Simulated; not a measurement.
Single-point calculation, with input and output: HfSi2O6

The run: single-point calculation of HfSi2O6 (I4/mmm, 9 atoms in the cell). Method and program: DFT, PBE, plane waves, PAW.

The structure was made by a generator, so it may or may not be a known phase.

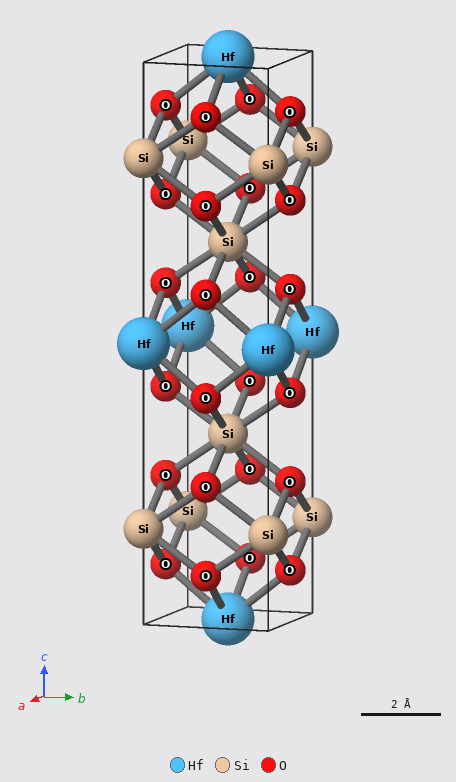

Fig. 1: The input geometry (ball-and-stick view of the cell 2 times as large as that of the calculation, set on its symmetry axes, seen slightly off an axis). An atom can appear more than once, as a periodic image.

### Outcome

| quantity | value |
| --- | --- |
| outcome | refused by the program |
| space group (tolerance 0.01 Å) | I4/mmm (139) |
| hardware | 1 thread of Intel Xeon @ 2.50GHz (Skylake/Cascade Lake), 189 GiB of memory available, shared host |

The input was spoiled on purpose: a moment without spin polarisation (`magnetization` and `crystal.atoms[0].spin`). The program refused the input: “inconsistent input (magnetization.spin_polarized): false but per-atom `spin:`, `per_species`, `initial_magnetization`, `magnetic_field`, or `spin_locking` is set”

### Input
```yaml
crystal:
  lattice:
    - [-1.6849998778, 1.6849998778, 7.2351641531]
    - [1.6849998778, -1.6849998778, 7.2351641531]
    - [1.6849998778, 1.6849998778, -7.2351641531]
  atoms:
    - { symbol: Hf, position: [0.5, 0.5, 0.0], spin: 2.0 }
    - { symbol: Si, position: [0.8294925375, 0.8294925375, 0.0] }
    - { symbol: Si, position: [0.1705074625, 0.1705074625, 0.0] }
    - { symbol: O, position: [0.4079222484, 0.9079222484, 0.5] }
    - { symbol: O, position: [0.0920777516, 0.5920777516, 0.5] }
    - { symbol: O, position: [0.75, 0.25, 0.5] }
    - { symbol: O, position: [0.5920777516, 0.0920777516, 0.5] }
    - { symbol: O, position: [0.25, 0.75, 0.5] }
    - { symbol: O, position: [0.9079222484, 0.4079222484, 0.5] }
basis:
  ecutwfc: 420
kpoints:
  mp_grid: { grid: [14, 14, 14] }
hamiltonian:
  xc: pbe
scf:
  occupations: { method: gaussian, width: 0.02 }
  max_iter: 100
output:
  forces: true
  eigenvalues: true
  stress: true
```

Run as:
```bash
dft run input.yaml --threads 1 --pin off --max-ram 2560MiB --backend cpu --events-out ev --progress --plain --runs-dir out
```

### Output
```
Error: inconsistent input (magnetization.spin_polarized): false but per-atom `spin:`, `per_species`, `initial_magnetization`, `magnetic_field`, or `spin_locking` is set
```

Cost: the run behind this (9 atoms in its input) lasted 0.05 s of wall time on one thread of Intel Xeon at 2.5 GHz (Skylake/Cascade Lake). The machine was shared, so the time is rough. The program was a development build.
